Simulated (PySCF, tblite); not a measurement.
# C₅H₁₀BNO₂: geometry, infrared bands and NMR shifts

Aim: predict the infrared bands and NMR shifts of C₅H₁₀BNO₂ (`[BH3-][N+]#CC[C@@H](C)OC=O`).

Computed with tblite 0.8.0 and PySCF 2.14.0, with density-fitted response routines of our own, on a single molecule in the gas phase. Atoms are numbered from 0 throughout.

## Step 1: The starting structure

19 atoms, charge 0, multiplicity 1; geometry from: force field or distance geometry start.

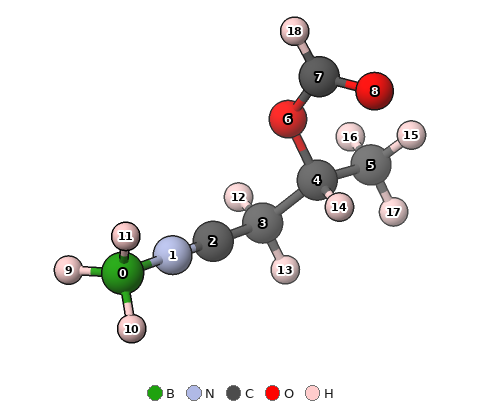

The starting geometry (boron green, nitrogen light blue, carbon dark grey, oxygen red, hydrogen pink), atoms numbered; sticks join atoms by distance.

## Step 2: Geometry optimisation with GFN2-xTB

The job: settings as JSON, then the geometry in Å.

```
{"job": {"kind": "relax", "xc": "GFN2-xTB", "basis": "xTB"}, "charge": 0, "multiplicity": 1}
B     -3.605900     0.993100     0.164100
N     -2.383300     0.203600    -0.053000
C     -1.405300    -0.423900    -0.201700
C     -0.191200    -1.196300    -0.418200
C      1.027100    -0.469000     0.168100
C      2.280100    -1.330800     0.010100
O      1.202600     0.773100    -0.538100
C      1.986700     1.830100    -0.044700
O      2.555000     1.751300     1.074000
H     -4.296000     0.940100    -0.808900
H     -4.222200     0.554000     1.090300
H     -3.327100     2.127000     0.385100
H     -0.061200    -1.379400    -1.488300
H     -0.310300    -2.185300     0.094800
H      0.848100    -0.263600     1.245100
H      3.157900    -0.811300     0.469300
H      2.496200    -1.523500    -1.057100
H      2.150500    -2.304100     0.540400
H      2.088500     2.724200    -0.638800
```

Started as:

```bash
OMP_NUM_THREADS=1 python probes_run.py task.json out
```

This one command runs all jobs of the session in turn.

**Question.** This job is followed by: GFN2-xTB harmonic vibrations, gas phase; GIAO PBE0/pcSseg-1 NMR shielding, non-relativistic, gas phase. What will the session give for the following? strongest single infrared mode (GFN2-xTB); zero-point energy (GFN2-xTB); 13C shifts against TMS (PBE0/pcSseg-1); 1H shifts against TMS (PBE0/pcSseg-1, means over atoms taken as alike); 11B shifts against BF3·OEt2 (PBE0/pcSseg-1); 15N shifts against NH3 (PBE0/pcSseg-1); 17O shifts against H2O (PBE0/pcSseg-1); surface potential, least and greatest.

As calculated:

| quantity | value |
| --- | --- |
| strongest single infrared mode (GFN2-xTB) | 1793 cm⁻¹, 483 km/mol |
| zero-point energy (GFN2-xTB) | 90.6 kcal/mol |
| 13C shifts against TMS (PBE0/pcSseg-1) | 164.7, 114.0, 70.5, 26.4, 22.4 ppm |
| 1H shifts against TMS (PBE0/pcSseg-1, means over atoms taken as alike) | 8.13, 5.48, 2.88, 2.51, 1.85, 1.42 ppm |
| 11B shifts against BF3·OEt2 (PBE0/pcSseg-1) | -44.0 ppm |
| 15N shifts against NH3 (PBE0/pcSseg-1) | 239.6 ppm |
| 17O shifts against H2O (PBE0/pcSseg-1) | 445.0, 233.7 ppm |
| surface potential, least and greatest | -1.54 V and 1.98 V |

In words: Over 72 steps the energy fell by 0.568 eV; of the close pairs, O6–C7 changed most, 1.406 to 1.323 Å. No mode is imaginary among the 51: a minimum at this level. The strongest single mode, at 1793 cm⁻¹, moves mainly C7 and O8. Unscaled tight-binding wavenumbers are off by several per cent, some by more. Its intensities can rank the bands wrongly. C7 (ester carbonyl carbon) lies farthest downfield among carbon, at 164.7 ppm; it is a carbonyl in resonance with an O or N lone pair, the region of acids, esters and amides. At PBE0/pcSseg-1: The widest tensor belongs to O8: span 700 ppm, with a paramagnetic part of -512 ppm. At PBE0/pcSseg-1, counted by nearest atom on the grid, the HOMO lies on H9 41 %; H10 19 %, the LUMO on C2 34 %; N1 29 %.

Wall times with 19 atoms in the input: PBE0/pcSseg-1 NMR shielding in PySCF, 40 s, on one thread of Arm Neoverse V2. The hosts were shared with other jobs.
